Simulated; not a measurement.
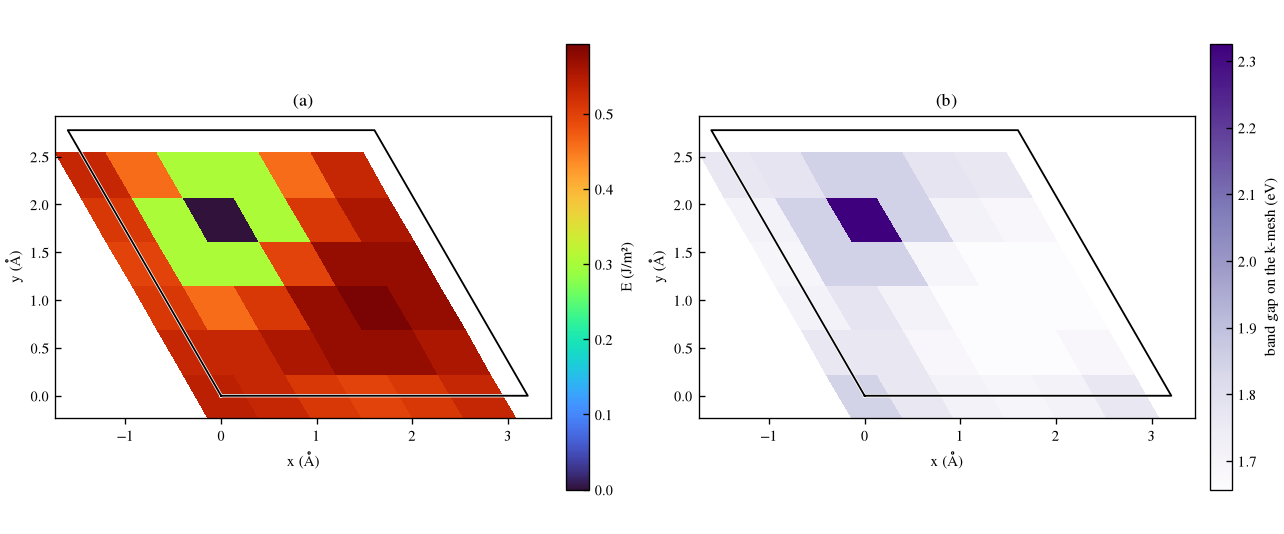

A bilayer of two GaN sheets of the honeycomb type, the upper one turned by 180 degrees about the normal (4 atoms in the cell). 
- The upper layer of a bilayer is slid over the lower one; relaxed at each slide: the heights of all atoms; the origin of the map has Ga3 above Ga1.
- Places are given modulo a cell vector. The map is drawn in real space over the plane of the slide.
- Grid: 6 × 6 points; 10 points were computed and 26 follow by symmetry.
- All energies are given in J/m² relative to the lowest grid point.
- The relaxed layer distance jumps between some neighbouring points.
- The calculation used DFT PBE+D3(BJ), scalar-relativistic, plane waves, PAW. Settings: cutoff 420 eV, k-mesh 9×9×1, gaussian smearing 0.05 eV, no spin polarisation.

Panel (a) is the energy and panel (b) the computed band gap on the k-mesh on the same grid.

The picture shows one coloured cell a grid point, the outline of one cell of the plane.

**How does the band gap on the k-mesh vary over the map, and what is it at the lowest grid point?**

It runs from 1.66 eV at (3/6, 1/6) of the cell vectors to 2.33 eV at (2/6, 4/6) of the cell vectors. At the lowest grid point, (2/6, 4/6) of the cell vectors, it is 2.33 eV.

```tsv
second ↓, first →	0/6	1/6	2/6	3/6	4/6	5/6
5/6	1.77	1.78	1.85	1.85	1.78	1.77
4/6	1.71	1.85	2.33	1.85	1.71	1.69
3/6	1.69	1.85	1.85	1.69	1.66	1.66
2/6	1.71	1.78	1.71	1.66	1.66	1.66
1/6	1.77	1.77	1.69	1.66	1.66	1.69
0/6	1.84	1.77	1.71	1.69	1.71	1.77
```

PAW datasets: the set soft_1.

Time and hardware: the run behind this (4 atoms in its input) took 14 min of wall time on one thread of Arm Neoverse N1. The command was `dft run input.yaml --threads 1 --pin off --max-ram 3072MiB --backend cpu --events-out ev --progress --plain --runs-dir out`. The host was shared with other jobs. The program was a development build.
